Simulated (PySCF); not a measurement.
## NMR shielding calculation, with input and output: C2HF3

The run: NMR shielding calculation of C2HF3 (Trifluoroethylene), SMILES FC=C(F)F. Method and program: GIAO PBE0/6-31G* NMR shielding, non-relativistic, gas phase (PySCF 2.14.0).

The geometry comes from this level: PBE0-D3(BJ)/def2-SVP. Figures and captions count atoms from 1; the log counts them from 0 in places.

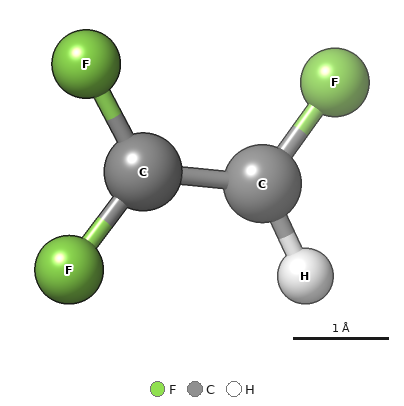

The structure (ball-and-stick view, seen at a tilt). Bond lengths as drawn: C–C 1.33 Å, C–F 1.31 to 1.33 Å and C–H 1.09 Å.

### The input
```
{"job": {"kind": "nmr", "xc": "PBE0", "basis": "6-31G*", "pop": true}, "charge": 0, "multiplicity": 1}
F      0.991124     1.461272     0.146510
C      0.671529     0.175365     0.066865
C     -0.593464    -0.213947    -0.061664
F     -1.621951     0.589229    -0.122968
F     -0.942292    -1.474319    -0.141393
H      1.495055    -0.537598     0.112650
```

The first line tells a small driver script what to run in PySCF; the rest is the geometry in Å.

Launch command:
```bash
OMP_NUM_THREADS=1 python <driver script> task.json out
```

### The program's output
```
coarse grid: 6056 points
cycle   1  E = -375.8150005384  dE =  8.411e-01  |g| = 7.139e-01  |ddm| = 2.486e+00
cycle   2  E = -375.7118941308  dE =  1.031e-01  |g| = 1.065e+00  |ddm| = 1.141e+00
cycle   3  E = -375.9005935140  dE = -1.887e-01  |g| = 6.332e-02  |ddm| = 7.581e-01
cycle   4  E = -375.9011279617  dE = -5.344e-04  |g| = 3.912e-02  |ddm| = 8.475e-02
cycle   5  E = -375.9014058480  dE = -2.779e-04  |g| = 6.438e-03  |ddm| = 3.632e-02
cycle   6  E = -375.9014136559  dE = -7.808e-06  |g| = 2.948e-03  |ddm| = 7.145e-03
final grid: 62600 points
cycle   7  E = -375.9022444833  dE = -1.200e-05  |g| = 6.277e-03  |ddm| = 1.310e-02
cycle   8  E = -375.9022353087  dE =  9.175e-06  |g| = 9.357e-03  |ddm| = 1.072e-02
cycle   9  E = -375.9022523196  dE = -1.701e-05  |g| = 5.333e-04  |ddm| = 6.648e-03
cycle  10  E = -375.9022523702  dE = -5.057e-08  |g| = 2.017e-04  |ddm| = 6.071e-04
cycle  11  E = -375.9022523786  dE = -8.470e-09  |g| = 4.500e-05  |ddm| = 2.062e-04
cycle  12  E = -375.9022523790  dE = -3.661e-10  |g| = 1.173e-05  |ddm| = 4.236e-05
```

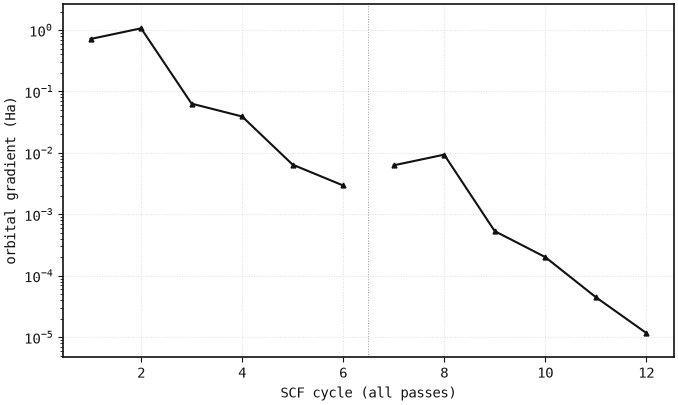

Convergence of the self-consistent field: orbital gradient against the SCF cycle. The dotted line marks the change from a coarse to the final integration grid. The first 6 cycles use a coarse grid, the final grid takes over at cycle 7, and the field converges after 12 cycles in all.

```
converged SCF energy = -375.9022523790

GIAO shielding tensors (ppm)
atom      isotropic    diamagn.    paramagn.     s11        s22        s33       span
  0 F      400.399     468.253     -67.855    324.408    404.245    472.542    148.134
  1 C       80.094     252.394    -172.300     33.766     96.794    109.722     75.956
  2 C       43.206     248.191    -204.986    -21.040     69.331     81.326    102.366
  3 F      293.851     471.449    -177.598    256.377    302.885    322.291     65.915
  4 F      318.609     471.924    -153.315    298.458    317.396    339.972     41.514
  5 H       25.909      28.378      -2.469     23.462     25.043     29.220      5.757
```

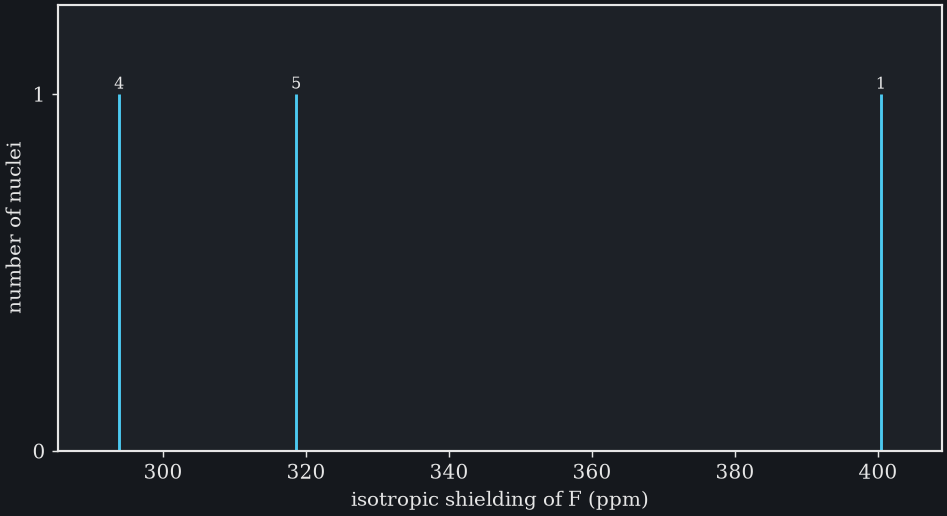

Isotropic shieldings of the fluorine nuclei in this fixed geometry, labelled by atom number; shielding grows to the right, so chemical shift grows to the left. The least shielded is F4 (293.9 ppm), the most shielded F1 (400.4 ppm).

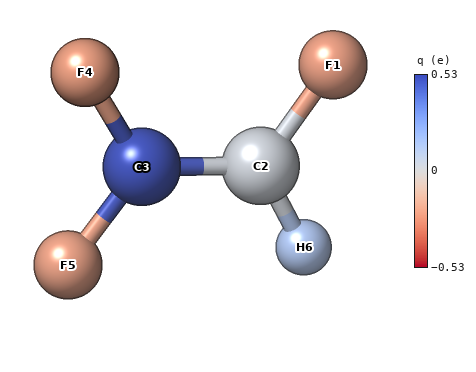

IAO charges, as the colour of each atom (ball-and-stick view, seen at a tilt; atoms are numbered from 1 in the order of the input). By element: F −0.25 to −0.23, C +0.03 to +0.51 and H +0.17 e.

### Results in brief

| quantity | value |
| --- | --- |
| outcome | converged |
| total energy | −375.902252 hartree |
| HOMO | −7.05 eV |
| LUMO | 1.10 eV |
| dipole moment | 1.11 D |
| isotropic shielding, F | 293.9 to 400.4 ppm |
| isotropic shielding, C | 43.2 to 80.1 ppm |
| isotropic shielding, H | 25.9 ppm |
| hardware | 1 CPU thread, shared host |
| wall time | 5.5 s |
| peak memory | 0.43 GiB |

Hardware used: one thread of Arm Neoverse N1. The machine was shared with other jobs.
